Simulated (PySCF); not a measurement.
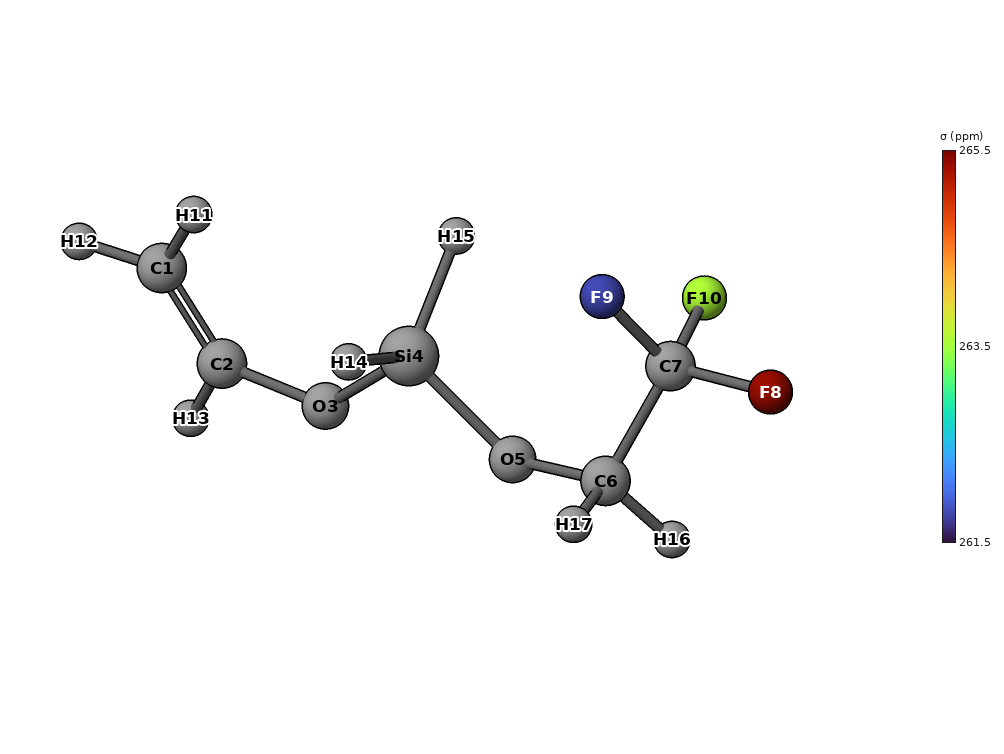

Atoms are coloured by their isotropic NMR shieldings (F only, the others grey). Computed geometry: GFN2-xTB optimisation. No frequency run is at hand to confirm it as a minimum. Method: GIAO PBE0/pcSseg-1 NMR shielding, non-relativistic, gas phase (PySCF 2.14.0).

Give the isotropic NMR shieldings of the F atoms atom by atom.

```csv
atom,σ (ppm)
F8,265.4
F9,261.8
F10,263.6
```

The geometry is semi-empirical. Around Si such bond lengths and angles can be off by a tenth of an ångström or more and by several degrees, and values that hang on the shape move with them.

Cost: the PBE0/pcSseg-1 NMR shielding run behind this (17 atoms in its input) took 40 s (wall time) on one thread (processor not recorded).
